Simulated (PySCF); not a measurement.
# C3H5GeNSi: core binding energies at several levels of theory

Aim: compute the core binding energies of C3H5GeNSi (`N#[C][GeH2][C]#C[SiH3]`) at several levels, and see how far they spread and what each costs.

Programs: PySCF 2.14.0, with density-fitted response routines of our own. Each step states its level of theory. These are calculated values for one molecule in the gas phase, unless marked as measured. Atoms are numbered from 0 throughout.

### Step 1. The molecule as given

11 atoms, charge 0, multiplicity 1; geometry from: GFN2-xTB. The atoms were then displaced at random by about 0.01 Å, so the start is not that level's minimum.

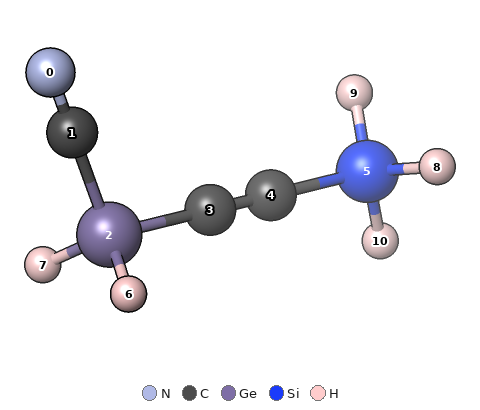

As it starts; nitrogen light blue, carbon dark grey, germanium purple, silicon blue, hydrogen pink, atoms numbered.

### Step 2. Geometry optimisation at PBE0-D3(BJ)/def2-SVP

Job settings and geometry (Å):

```
{"job": {"xc": "PBE0", "basis": "def2-SVP", "d3": "d3bj", "grid": 1, "shake": 0.01, "kind": "geom"}, "charge": 0, "multiplicity": 1}
N     -2.937080     2.462810    -1.128600
C     -2.657050     1.474330    -0.690680
Ge    -2.171270    -0.215660     0.045880
C     -0.227730    -0.278430     0.111540
C      0.946380    -0.329450     0.140970
Si     2.799070    -0.379040     0.209750
H     -2.733830    -0.289500     1.428660
H     -2.691510    -1.265830    -0.853550
H      3.227410     0.391770     1.400680
H      3.301900     0.196840    -1.022130
H      3.181820    -1.793680     0.341820
```

Command:

```bash
$ OMP_NUM_THREADS=1 python probes_run.py task.json out
```

This one command runs all jobs of the session in turn.

The program printed:

```text
step   0  E = -2537.41075015  max force = 0.126127
step   1  E = -2537.42265165  max force = 0.017420
step   2  E = -2537.42326750  max force = 0.002925
step   3  E = -2537.42334353  max force = 0.001245
step   4  E = -2537.42337110  max force = 0.001217
step   5  E = -2537.42340005  max force = 0.000699
step   6  E = -2537.42340779  max force = 0.000324
optimisation converged
```

Wall time 44 s (1 thread of Arm Neoverse V2, shared host); peak memory 0.54 GiB.

The steps of the relaxation:

| step | energy from step 0 (eV) | largest force component (eV/Å) |
| --- | --- | --- |
| 0 | 0.0000 | 6.4857 |
| 1 | -0.3239 | 0.8958 |
| 2 | -0.3406 | 0.1504 |
| 3 | -0.3427 | 0.0640 |
| 4 | -0.3434 | 0.0626 |
| 5 | -0.3442 | 0.0359 |
| 6 | -0.3444 | 0.0167 |

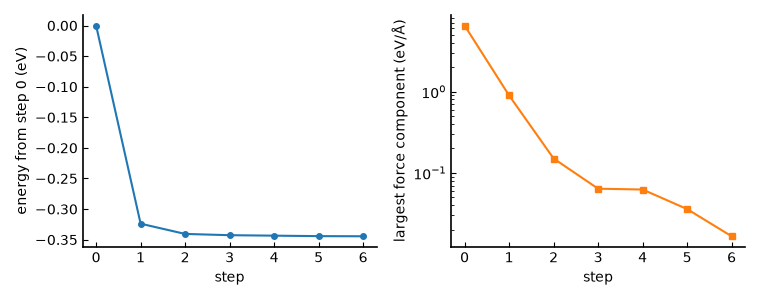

Energy and largest force along the relaxation.

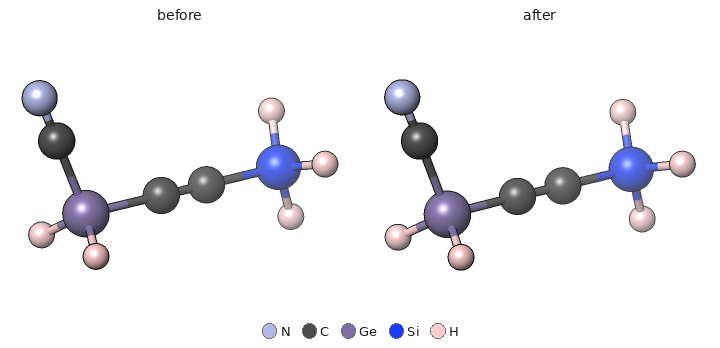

The geometry before (left) and after (right).

Close pairs (by a distance rule), those that changed most:

| bond | before (Å) | after (Å) | change (Å) |
| --- | --- | --- | --- |
| Ge2–C3 | 1.946 | 1.890 | -0.055 |
| Ge2–H7 | 1.477 | 1.529 | +0.052 |
| C3–C4 | 1.176 | 1.223 | +0.047 |
| N0–C1 | 1.117 | 1.159 | +0.042 |
| Si5–H9 | 1.450 | 1.490 | +0.040 |
| Ge2–H6 | 1.495 | 1.529 | +0.035 |
| C1–Ge2 | 1.906 | 1.926 | +0.019 |
| Si5–H10 | 1.471 | 1.491 | +0.019 |

The next job starts from the end point, and lists it.

| at the end point | value |
| --- | --- |
| point group (found at 0.08 Å tolerance) | C1 |
| rotational constants (GHz, main isotopes) | 4.249, 0.675, 0.591 |
| dipole moment (D) | 3.69 |

### Step 3. Core-electron binding energies: SCAN, X2C

Job settings and geometry (Å):

```
{"job": {"kind": "xps"}, "charge": 0, "multiplicity": 1}
N     -2.808334     2.854592    -1.015965
C     -2.501732     1.816294    -0.602349
Ge    -2.025948     0.086732     0.098534
C     -0.141145    -0.048718     0.043939
C      1.076794    -0.155354     0.016719
Si     2.910895    -0.304418    -0.027179
H     -2.532804     0.029638     1.540479
H     -2.679326    -0.965119    -0.798668
H      3.489129     0.447813     1.121932
H      3.412612     0.257097    -1.313046
H      3.277926    -1.745764     0.075012
```

With the program's defaults for keys left out, this is: delta-SCF UKS SCAN, pcX-2 on the ionised atom, pcseg-1 elsewhere, spin-free X2C.

The program printed:

```text
ground state, core basis on atom 0 (N), 157 functions
  cycle   1  E = -2555.88611127  |g| = 5.37e-01
  cycle   2  E = -2555.60845151  |g| = 1.16e+00
  cycle   3  E = -2555.93094557  |g| = 3.70e-01
  cycle   4  E = -2555.96304811  |g| = 5.70e-02
  cycle   5  E = -2555.96311456  |g| = 5.80e-02
  cycle   6  E = -2555.96397181  |g| = 1.46e-02
  cycle   7  E = -2555.96403567  |g| = 3.40e-03
  cycle   8  E = -2555.96403739  |g| = 9.39e-04
  cycle   9  E = -2555.96403949  |g| = 1.83e-04
  E(ground) = -2556.13175459 Eh
hole in N 1s of atom 0
  cycle   1  E = -2540.36308882  |g| = 1.84e+00
  cycle   2  E = -2535.38950533  |g| = 2.76e+00
  cycle   3  E = -2531.10575535  |g| = 2.55e+00
  cycle   4  E = -2540.76156390  |g| = 7.99e-01
  cycle   5  E = -2540.59415939  |g| = 1.01e+00
  cycle   6  E = -2541.05446965  |g| = 1.76e-01
  cycle   7  E = -2541.04914981  |g| = 1.95e-01
  cycle   8  E = -2541.07158712  |g| = 1.88e-02
  cycle   9  E = -2541.07189747  |g| = 1.25e-02
  cycle  10  E = -2541.07205945  |g| = 6.19e-03
  cycle  11  E = -2541.07213995  |g| = 4.10e-03
  cycle  12  E = -2541.07215859  |g| = 1.20e-03
  cycle  13  E = -2541.07215987  |g| = 5.42e-04
  cycle  14  E = -2541.07216069  |g| = 1.38e-04
  E(ion) = -2541.23955875 Eh   <S^2> = 0.8246   hole on atom = 1.000   binding energy = 405.237 eV
ground state, core basis on atom 1 (C), 157 functions
  cycle   1  E = -2555.95503468  |g| = 5.77e-02
  cycle   2  E = -2555.95465208  |g| = 4.48e-02
  cycle   3  E = -2555.95407398  |g| = 6.71e-02
  cycle   4  E = -2555.95509781  |g| = 6.13e-03
  cycle   5  E = -2555.95510373  |g| = 3.14e-03
  cycle   6  E = -2555.95510727  |g| = 2.36e-04
  E(ground) = -2556.12602884 Eh
hole in C 1s of atom 1
  cycle   1  E = -2544.67392281  |g| = 1.50e+00
  cycle   2  E = -2538.51580090  |g| = 2.73e+00
  cycle   3  E = -2539.14435422  |g| = 1.89e+00
  cycle   4  E = -2544.43426344  |g| = 1.03e+00
  cycle   5  E = -2545.18526763  |g| = 2.89e-01
  cycle   6  E = -2545.14400291  |g| = 3.90e-01
  cycle   7  E = -2545.22409658  |g| = 1.12e-01
  cycle   8  E = -2545.22879392  |g| = 6.25e-02
  cycle   9  E = -2545.23073851  |g| = 4.52e-02
  cycle  10  E = -2545.23178126  |g| = 1.37e-02
  cycle  11  E = -2545.23194436  |g| = 3.54e-03
  cycle  12  E = -2545.23195943  |g| = 1.36e-03
  cycle  13  E = -2545.23196475  |g| = 9.36e-04
  cycle  14  E = -2545.23196492  |g| = 4.73e-04
  E(ion) = -2545.40132721 Eh   <S^2> = 0.8278   hole on atom = 1.000   binding energy = 291.834 eV
ground state, core basis on atom 3 (C), 157 functions
  cycle   1  E = -2555.95458071  |g| = 5.98e-02
  cycle   2  E = -2555.95380186  |g| = 6.14e-02
  cycle   3  E = -2555.95379095  |g| = 6.17e-02
  cycle   4  E = -2555.95470011  |g| = 5.48e-03
  cycle   5  E = -2555.95470437  |g| = 3.23e-03
  cycle   6  E = -2555.95470584  |g| = 2.29e-04
  E(ground) = -2556.12455260 Eh
hole in C 1s of atom 3
  cycle   1  E = -2544.68410156  |g| = 1.51e+00
  cycle   2  E = -2542.21418924  |g| = 2.48e+00
  cycle   3  E = -2545.09282542  |g| = 5.40e-01
  cycle   4  E = -2544.96197601  |g| = 7.73e-01
  cycle   5  E = -2545.24563556  |g| = 2.53e-01
  cycle   6  E = -2545.27895179  |g| = 6.01e-02
  cycle   7  E = -2545.27948904  |g| = 5.80e-02
  cycle   8  E = -2545.28126775  |g| = 1.19e-02
  cycle   9  E = -2545.28146932  |g| = 7.69e-03
  cycle  10  E = -2545.28166316  |g| = 3.91e-03
  cycle  11  E = -2545.28170557  |g| = 1.93e-03
  cycle  12  E = -2545.28170841  |g| = 8.21e-04
  cycle  13  E = -2545.28170911  |g| = 1.96e-04
  E(ion) = -2545.45015261 Eh   <S^2> = 0.8579   hole on atom = 1.000   binding energy = 290.465 eV
ground state, core basis on atom 4 (C), 157 functions
  cycle   1  E = -2555.95352806  |g| = 6.20e-02
  cycle   2  E = -2555.95212952  |g| = 7.75e-02
  cycle   3  E = -2555.95269388  |g| = 6.13e-02
  cycle   4  E = -2555.95368164  |g| = 1.03e-02
  cycle   5  E = -2555.95370537  |g| = 3.05e-03
  cycle   6  E = -2555.95370737  |g| = 4.74e-04
  E(ground) = -2556.12349630 Eh
hole in C 1s of atom 4
  cycle   1  E = -2544.68955335  |g| = 1.51e+00
  cycle   2  E = -2538.47992410  |g| = 3.01e+00
  cycle   3  E = -2542.45705025  |g| = 1.88e+00
  cycle   4  E = -2545.26145659  |g| = 1.88e-01
  cycle   5  E = -2545.21052587  |g| = 3.78e-01
  cycle   6  E = -2545.28087072  |g| = 5.70e-02
  cycle   7  E = -2545.28255794  |g| = 2.18e-02
  cycle   8  E = -2545.28280787  |g| = 2.12e-02
  cycle   9  E = -2545.28310534  |g| = 8.68e-03
  cycle  10  E = -2545.28328468  |g| = 4.91e-03
  cycle  11  E = -2545.28335334  |g| = 2.14e-03
  cycle  12  E = -2545.28335701  |g| = 1.01e-03
  cycle  13  E = -2545.28335953  |g| = 4.13e-04
  E(ion) = -2545.45168906 Eh   <S^2> = 0.8607   hole on atom = 1.000   binding energy = 290.395 eV
ground state, core basis on atom 5 (Si), 168 functions
  cycle   1  E = -2556.04305987  |g| = 2.88e-01
  cycle   2  E = -2556.04162645  |g| = 8.58e-02
  cycle   3  E = -2556.03051276  |g| = 2.16e-01
  cycle   4  E = -2556.04331309  |g| = 2.02e-02
  cycle   5  E = -2556.04334193  |g| = 1.44e-02
  cycle   6  E = -2556.04339297  |g| = 9.90e-04
  cycle   7  E = -2556.04339192  |g| = 1.86e-04
  E(ground) = -2556.17081452 Eh
hole in Si 1s of atom 5
  cycle   1  E = -2487.09109093  |g| = 4.35e+00
  cycle   2  E = -2484.46503536  |g| = 2.70e+00
  cycle   3  E = -2469.67498159  |g| = 3.42e+00
  cycle   4  E = -2487.95649772  |g| = 5.72e-01
  cycle   5  E = -2487.79335443  |g| = 8.39e-01
  cycle   6  E = -2488.11263961  |g| = 2.67e-01
  cycle   7  E = -2488.14503503  |g| = 6.03e-02
  cycle   8  E = -2488.14685127  |g| = 3.56e-02
  cycle   9  E = -2488.14746276  |g| = 1.79e-02
  cycle  10  E = -2488.14761998  |g| = 7.61e-03
  cycle  11  E = -2488.14765199  |g| = 1.16e-03
  cycle  12  E = -2488.14765038  |g| = 3.81e-04
  E(ion) = -2488.28336503 Eh   <S^2> = 0.7524   hole on atom = 1.000   binding energy = 1847.312 eV
hole in Si 2p of atom 5
  cycle   1  E = -2551.74957629  |g| = 1.23e+00
  cycle   2  E = -2549.19412086  |g| = 1.79e+00
  cycle   3  E = -2551.33291197  |g| = 1.02e+00
  cycle   4  E = -2551.99595053  |g| = 3.54e-01
  cycle   5  E = -2552.05575732  |g| = 1.71e-01
  cycle   6  E = -2552.07072169  |g| = 6.58e-02
  cycle   7  E = -2552.07157800  |g| = 6.06e-02
  cycle   8  E = -2552.07327158  |g| = 1.08e-02
  cycle   9  E = -2552.07333166  |g| = 3.42e-03
  cycle  10  E = -2552.07333989  |g| = 1.11e-03
  cycle  11  E = -2552.07334244  |g| = 2.87e-04
  E(ion) = -2552.21246749 Eh   <S^2> = 0.7517   hole on atom = 1.002   binding energy = 107.712 eV
  2p3/2 = 107.484 eV   2p1/2 = 108.107 eV
```

It took 31 s on 1 thread of Arm Neoverse V2, shared host; peak memory 0.54 GiB.

Binding energies by hole, beside the orbital energy of the ground state; the difference holds orbital relaxation and, for a density functional, its self-interaction error:

| hole | stands for | environment | ΔSCF (eV; 2p as the shell's mean) | −ε (eV) | ⟨S²⟩ |
| --- | --- | --- | --- | --- | --- |
| N1s on N0 | N0 | nitrile nitrogen | 405.24 | 386.3 | 0.825 |
| C1s on C1 | C1 | nitrile carbon | 291.83 | 274.6 | 0.828 |
| C1s on C3 | C3 | alkyne carbon | 290.47 (doubtful) | 274.3 | 0.858 |
| C1s on C4 | C4 | alkyne carbon | 290.39 (doubtful) | 274.1 | 0.861 |
| Si1s on Si5 | Si5 | silicon bonded to C, 3 H | 1847.31 | 1794.1 | 0.752 |
| Si2p on Si5 | Si5 | silicon bonded to C, 3 H | 107.69 | 96.9 | 0.752 |

Doubtful: the ion did not converge, its hole moved, or its ⟨S²⟩ is well above 0.75.

With the spin-orbit splitting: Si5 2p3/2 107.48, 2p1/2 108.11 eV. The table gives each 2p level as the mean over the whole 2p shell (two parts 2p3/2, one part 2p1/2), which differs a little from the single hole in the log.

### Step 4. X-ray photoelectron lines: B3LYP, X2C

The job, as its differences from that of step 3:

```diff
@@ -1,2 +1,2 @@
-{"job": {"kind": "xps"}, "charge": 0, "multiplicity": 1}
+{"job": {"kind": "xps", "xc": "B3LYP"}, "charge": 0, "multiplicity": 1}
 N     -2.808334     2.854592    -1.015965
```

With the program's defaults for keys left out, this is: delta-SCF UKS B3LYP, pcX-2 on the ionised atom, pcseg-1 elsewhere, spin-free X2C.

The program printed:

```text
ground state, core basis on atom 0 (N), 157 functions
  cycle   1  E = -2556.09650524  |g| = 5.27e-01
  cycle   2  E = -2555.86711258  |g| = 1.11e+00
  cycle   3  E = -2556.15868499  |g| = 2.22e-01
  cycle   4  E = -2556.16976503  |g| = 5.21e-02
  cycle   5  E = -2556.17011435  |g| = 3.99e-02
  cycle   6  E = -2556.17050946  |g| = 7.28e-03
  cycle   7  E = -2556.17052713  |g| = 1.23e-03
  cycle   8  E = -2556.17052604  |g| = 2.50e-04
  E(ground) = -2556.17417942 Eh
hole in N 1s of atom 0
  cycle   1  E = -2540.57859097  |g| = 1.85e+00
  cycle   2  E = -2535.64058770  |g| = 2.79e+00
  cycle   3  E = -2536.23826440  |g| = 2.45e+00
  cycle   4  E = -2541.12211073  |g| = 5.03e-01
  cycle   5  E = -2541.01565366  |g| = 8.16e-01
  cycle   6  E = -2541.27329629  |g| = 6.43e-02
  cycle   7  E = -2541.26939915  |g| = 1.09e-01
  cycle   8  E = -2541.27558765  |g| = 8.24e-03
  cycle   9  E = -2541.27563374  |g| = 3.20e-03
  cycle  10  E = -2541.27564977  |g| = 1.61e-03
  cycle  11  E = -2541.27565195  |g| = 1.05e-03
  cycle  12  E = -2541.27565465  |g| = 3.32e-04
  E(ion) = -2541.27925492 Eh   <S^2> = 0.7782   hole on atom = 1.000   binding energy = 405.312 eV
ground state, core basis on atom 1 (C), 157 functions
  cycle   1  E = -2556.16338866  |g| = 5.46e-02
  cycle   2  E = -2556.16158585  |g| = 9.83e-02
  cycle   3  E = -2556.16356373  |g| = 2.39e-02
  cycle   4  E = -2556.16367434  |g| = 7.45e-03
  cycle   5  E = -2556.16369040  |g| = 1.67e-03
  cycle   6  E = -2556.16368859  |g| = 7.39e-05
  E(ground) = -2556.16730615 Eh
hole in C 1s of atom 1
  cycle   1  E = -2544.88654692  |g| = 1.51e+00
  cycle   2  E = -2538.99069534  |g| = 2.70e+00
  cycle   3  E = -2541.43746911  |g| = 1.71e+00
  cycle   4  E = -2545.03514932  |g| = 9.52e-01
  cycle   5  E = -2543.61117203  |g| = 1.60e+00
  cycle   6  E = -2545.41250494  |g| = 1.83e-01
  cycle   7  E = -2545.38903000  |g| = 2.92e-01
  cycle   8  E = -2545.43278929  |g| = 3.72e-02
  cycle   9  E = -2545.43380217  |g| = 1.22e-02
  cycle  10  E = -2545.43396719  |g| = 5.91e-03
  cycle  11  E = -2545.43400286  |g| = 2.70e-03
  cycle  12  E = -2545.43401632  |g| = 1.52e-03
  cycle  13  E = -2545.43402525  |g| = 4.34e-04
  E(ion) = -2545.43760869 Eh   <S^2> = 0.7837   hole on atom = 1.000   binding energy = 291.970 eV
ground state, core basis on atom 3 (C), 157 functions
  cycle   1  E = -2556.16210874  |g| = 4.75e-02
  cycle   2  E = -2556.16146355  |g| = 5.76e-02
  cycle   3  E = -2556.16205077  |g| = 3.09e-02
  cycle   4  E = -2556.16227578  |g| = 6.45e-03
  cycle   5  E = -2556.16228751  |g| = 1.40e-03
  cycle   6  E = -2556.16228839  |g| = 3.73e-04
  E(ground) = -2556.16580341 Eh
hole in C 1s of atom 3
  cycle   1  E = -2544.89741907  |g| = 1.52e+00
  cycle   2  E = -2543.40457196  |g| = 2.19e+00
  cycle   3  E = -2545.34367842  |g| = 5.22e-01
  cycle   4  E = -2545.37145277  |g| = 4.89e-01
  cycle   5  E = -2545.46901853  |g| = 1.76e-01
  cycle   6  E = -2545.48196520  |g| = 6.17e-02
  cycle   7  E = -2545.48398503  |g| = 1.03e-02
  cycle   8  E = -2545.48409558  |g| = 4.28e-03
  cycle   9  E = -2545.48413610  |g| = 2.57e-03
  cycle  10  E = -2545.48416342  |g| = 1.06e-03
  cycle  11  E = -2545.48416417  |g| = 2.28e-04
  E(ion) = -2545.48772032 Eh   <S^2> = 0.7865   hole on atom = 1.000   binding energy = 290.565 eV
ground state, core basis on atom 4 (C), 157 functions
  cycle   1  E = -2556.16105073  |g| = 5.10e-02
  cycle   2  E = -2556.15968024  |g| = 7.94e-02
  cycle   3  E = -2556.16109460  |g| = 2.72e-02
  cycle   4  E = -2556.16127704  |g| = 7.62e-03
  cycle   5  E = -2556.16128570  |g| = 9.62e-04
  cycle   6  E = -2556.16128819  |g| = 1.78e-04
  E(ground) = -2556.16482201 Eh
hole in C 1s of atom 4
  cycle   1  E = -2544.90298077  |g| = 1.52e+00
  cycle   2  E = -2542.48715065  |g| = 2.56e+00
  cycle   3  E = -2545.26905661  |g| = 6.23e-01
  cycle   4  E = -2545.19470685  |g| = 7.85e-01
  cycle   5  E = -2545.46705479  |g| = 1.86e-01
  cycle   6  E = -2545.48389971  |g| = 5.64e-02
  cycle   7  E = -2545.48509836  |g| = 2.65e-02
  cycle   8  E = -2545.48546486  |g| = 7.87e-03
  cycle   9  E = -2545.48553285  |g| = 3.12e-03
  cycle  10  E = -2545.48557711  |g| = 1.55e-03
  cycle  11  E = -2545.48558424  |g| = 2.66e-04
  E(ion) = -2545.48910703 Eh   <S^2> = 0.7862   hole on atom = 1.000   binding energy = 290.501 eV
ground state, core basis on atom 5 (Si), 168 functions
  cycle   1  E = -2556.22384860  |g| = 1.65e-01
  cycle   2  E = -2556.22395540  |g| = 3.62e-02
  cycle   3  E = -2556.22400243  |g| = 2.10e-02
  cycle   4  E = -2556.22403004  |g| = 1.30e-02
  cycle   5  E = -2556.22406905  |g| = 2.07e-03
  cycle   6  E = -2556.22407159  |g| = 3.86e-04
  E(ground) = -2556.22769454 Eh
hole in Si 1s of atom 5
  cycle   1  E = -2487.31040830  |g| = 4.39e+00
  cycle   2  E = -2487.53575870  |g| = 2.03e+00
  cycle   3  E = -2487.82181250  |g| = 1.01e+00
  cycle   4  E = -2488.15800455  |g| = 6.47e-01
  cycle   5  E = -2488.37347212  |g| = 1.55e-01
  cycle   6  E = -2488.38139880  |g| = 9.53e-02
  cycle   7  E = -2488.38519313  |g| = 3.02e-02
  cycle   8  E = -2488.38562129  |g| = 6.31e-03
  cycle   9  E = -2488.38564528  |g| = 6.36e-04
  cycle  10  E = -2488.38564582  |g| = 2.60e-04
  E(ion) = -2488.38924218 Eh   <S^2> = 0.7518   hole on atom = 1.000   binding energy = 1845.978 eV
hole in Si 2p of atom 5
  cycle   1  E = -2551.93888511  |g| = 1.22e+00
  cycle   2  E = -2551.85211758  |g| = 1.04e+00
  cycle   3  E = -2552.08743898  |g| = 5.78e-01
  cycle   4  E = -2552.25528003  |g| = 1.49e-01
  cycle   5  E = -2552.26394365  |g| = 6.65e-02
  cycle   6  E = -2552.26559239  |g| = 3.74e-02
  cycle   7  E = -2552.26618944  |g| = 9.18e-03
  cycle   8  E = -2552.26623796  |g| = 7.25e-04
  cycle   9  E = -2552.26623844  |g| = 3.11e-04
  E(ion) = -2552.26985597 Eh   <S^2> = 0.7519   hole on atom = 1.002   binding energy = 107.698 eV
  2p3/2 = 107.469 eV   2p1/2 = 108.088 eV
```

Run time: 51 s. Hardware: 1 thread of Arm Neoverse V2, shared host; peak memory 0.73 GiB.

Binding energies by hole, beside the orbital energy of the ground state; the difference holds orbital relaxation and, for a density functional, its self-interaction error:

| hole | stands for | environment | ΔSCF (eV; 2p as the shell's mean) | −ε (eV) | ⟨S²⟩ |
| --- | --- | --- | --- | --- | --- |
| N1s on N0 | N0 | nitrile nitrogen | 405.31 | 390.1 | 0.778 |
| C1s on C1 | C1 | nitrile carbon | 291.97 | 277.9 | 0.784 |
| C1s on C3 | C3 | alkyne carbon | 290.57 | 277.6 | 0.787 |
| C1s on C4 | C4 | alkyne carbon | 290.50 | 277.4 | 0.786 |
| Si1s on Si5 | Si5 | silicon bonded to C, 3 H | 1845.98 | 1803.6 | 0.752 |
| Si2p on Si5 | Si5 | silicon bonded to C, 3 H | 107.68 | 99.5 | 0.752 |

With the spin-orbit splitting: Si5 2p3/2 107.47, 2p1/2 108.09 eV. The table gives each 2p level as the mean over the whole 2p shell (two parts 2p3/2, one part 2p1/2), which differs a little from the single hole in the log.

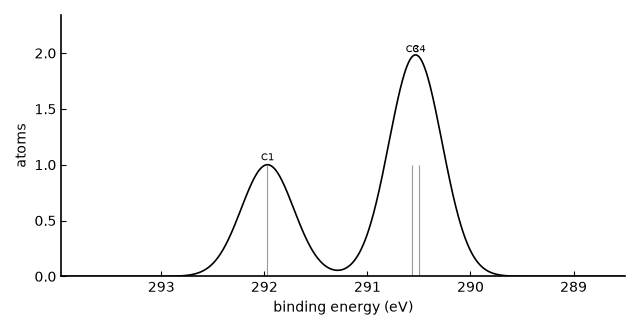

The C1s photoelectron lines, weighted by the number of atoms. Lines are broadened to a width of 0.60 eV (Gaussian).

[end of part 1 of 4]
